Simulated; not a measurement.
The calculation's input:

```
crystal:
  periodic: [false, false, false]
  atoms:
    - {symbol: C, position_ang: [-2.937311, 3.046592, 1.595151]}
    - {symbol: C, position_ang: [-2.514855, 1.762814, 1.284932]}
    - {symbol: F, position_ang: [-0.290589, 0.560337, 0.025733]}
    - {symbol: F, position_ang: [-2.637597, 0.448731, -1.168481]}
    - {symbol: F, position_ang: [-1.328032, 2.734537, -1.016770]}
    - {symbol: Si, position_ang: [-1.617853, 1.327225, -0.347453]}
    - {symbol: H, position_ang: [-2.664310, 3.895334, 0.950785]}
    - {symbol: H, position_ang: [-3.525016, 3.255154, 2.500973]}
    - {symbol: H, position_ang: [-1.743110, 2.504164, 1.977178]}
    - {symbol: H, position_ang: [-2.824289, 0.958146, 1.970043]}
basis:
  gaussian:
    orbitals: def2-SVPD
total_charge: 1
hamiltonian:
  xc: {name: PBE0}
output: {forces: true, orbitals: {seedname: orbitals}}
```

Launched as:

```sh
dft run input.yaml --threads 2 --pin off --max-ram 4350MiB --events-out events.jsonl --progress --plain --runs-dir runs
```

Geometry: PBE0-D3(BJ)/def2-SVP.

These are results of isolated molecule in a Gaussian basis; Kohn-Sham density functional theory, functional PBE0, not measurements.

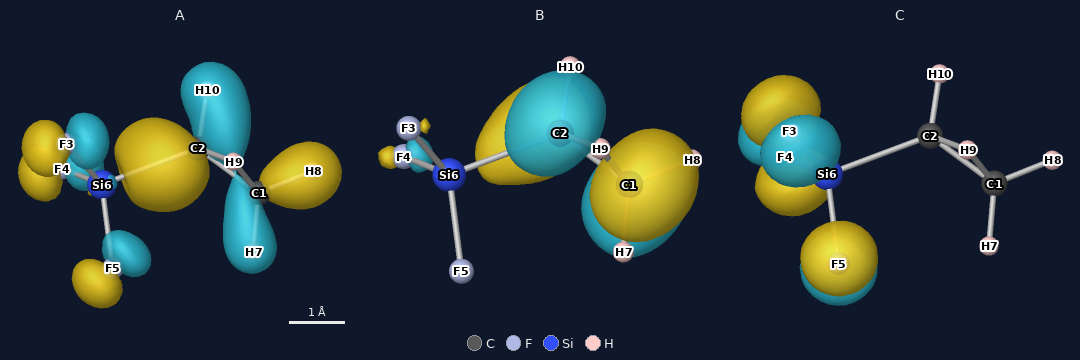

C₂H₄F₃Si (charge +1). Three frontier orbitals at ±0.15 Å⁻³ᐟ² (yellow and cyan are the two phases), in no order.

Order the three orbitals by energy and name them.

C is the HOMO−1 (−17.26 eV). By Hirshfeld shares it lies mainly on F3 (about 35 %), F4 (about 35 %) and F5 (about 25 %); largely a combination of lone pairs on F3, F4 and F5. A is the HOMO (−16.46 eV). Its weight (Hirshfeld) is mainly on C2 (about 30 %), Si6 (about 15 %), F3 (about 10 %), C1 (about 10 %), F4 (about 10 %) and F5 (about 10 %). B is the LUMO (−8.88 eV). It lies mainly on C1 (about 45 %), C2 (about 30 %) and H9 (about 5 %); π-antibonding (π*) across C1–C2.

What is the HOMO–LUMO gap?

7.58 eV between the orbital energies.

Timing: the run behind this (10 atoms in its input) took 3.9 s of wall time on 2 threads of Intel Xeon 6975P-C (Granite Rapids). The host was shared with other jobs. The program was a development build.
